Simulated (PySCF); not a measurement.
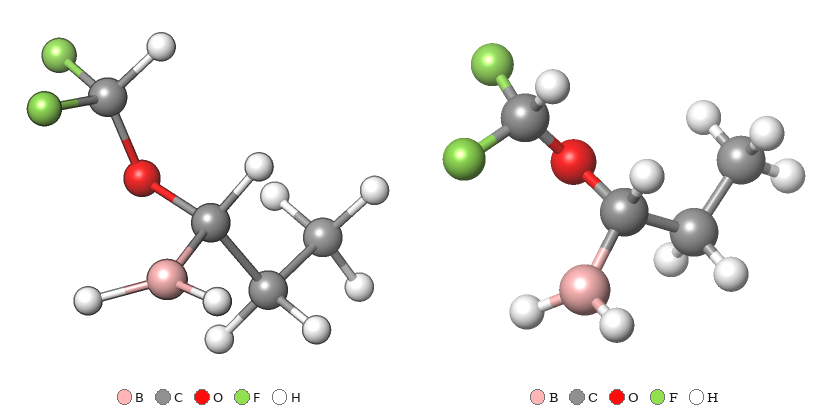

The same structure drawn twice, from different directions.

Computed geometry: GFN2-xTB optimisation. No frequency run is at hand to confirm it as a minimum.

What does the picture show?

Formula C₄H₉BF₂O. As SMILES it reads `B[C@@H](CC)OC(F)F`. It has no ring. Among its groups: ether, C–F bond, B–H bond. The point group is C1. Coordination: 1 B trigonal planar; 4 C tetrahedral; 1 O bent.

The parts below concern this one geometry. Atoms keep their numbers from picture to picture.

**Electronic properties**

No frequency run is at hand to confirm it as a minimum. Method: PBE0/def2-SVPD, gas phase (PySCF 2.14.0). Excitations: vertical, linear response.

Give the HOMO–LUMO gap at this level.

6.64 eV.

Give the dipole moment at this level.

3.36 D.

Give the brightest of the 8 lowest singlets at this level.

8.37 eV.

Estimate the lowest vertical singlet excitation.

5.04 eV.

**NMR shielding**

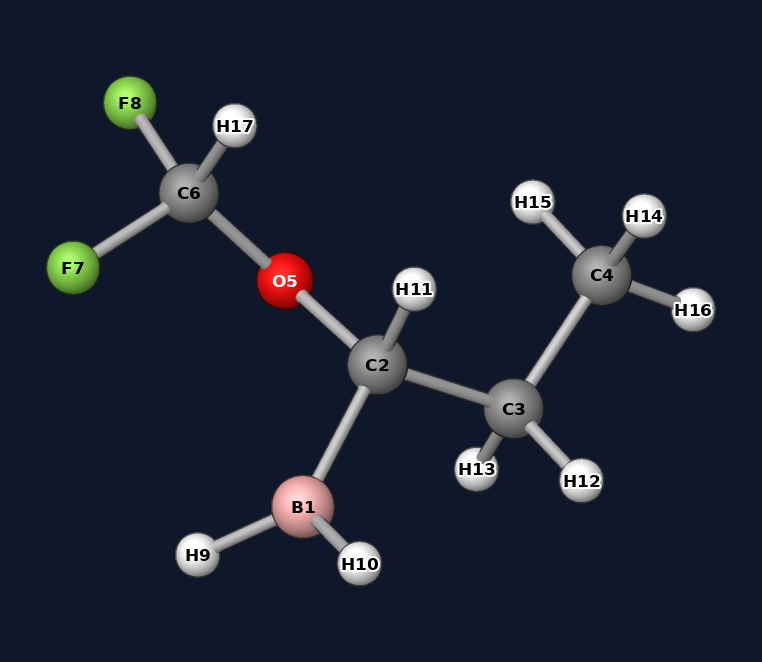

The questions are on isotropic NMR shieldings of the C atoms. No frequency run is at hand to confirm it as a minimum. Properties computed with GIAO PBE0/pcSseg-1 NMR shielding, non-relativistic, gas phase (PySCF 2.14.0).

List the isotropic NMR shieldings of the C atoms.

| atom | σ (ppm) |
| --- | --- |
| C2 | 97.6 |
| C3 | 166.6 |
| C4 | 172.0 |
| C6 | 60.6 |

**Quadrupole coupling**

No frequency run is at hand to confirm it as a minimum. Electric field gradients from the ground-state density, PBE0/pcSseg-1 (PySCF 2.14.0), non-relativistic apart from any core potentials.

Give the largest field-gradient component, the quadrupole coupling constant and the asymmetry for 11B at B1 (Q = 40.59 mb), 17O at O5 (Q = −25.6 mb), 2H at H9 (Q = 2.86 mb), 2H at H10 (Q = 2.86 mb).

```
atom  V_zz (a.u.)  e²qQ/h (MHz)     η
  B1        0.666          6.35  0.05
  O5        1.851        −11.13  0.94
  H9        0.246         0.166  0.13
 H10        0.245         0.164  0.13
```

The geometry is semi-empirical. Around B such bond lengths and angles can be off by a tenth of an ångström or more and by several degrees, and values that hang on the shape move with them.

Wall time of the runs with 17 atoms in the input: PBE0/pcSseg-1 NMR shielding, 45 s; TDDFT PBE0/def2-SVPD, 81 s. They ran on one thread (processor not recorded). The times give a sense of scale, and aren't a controlled comparison.
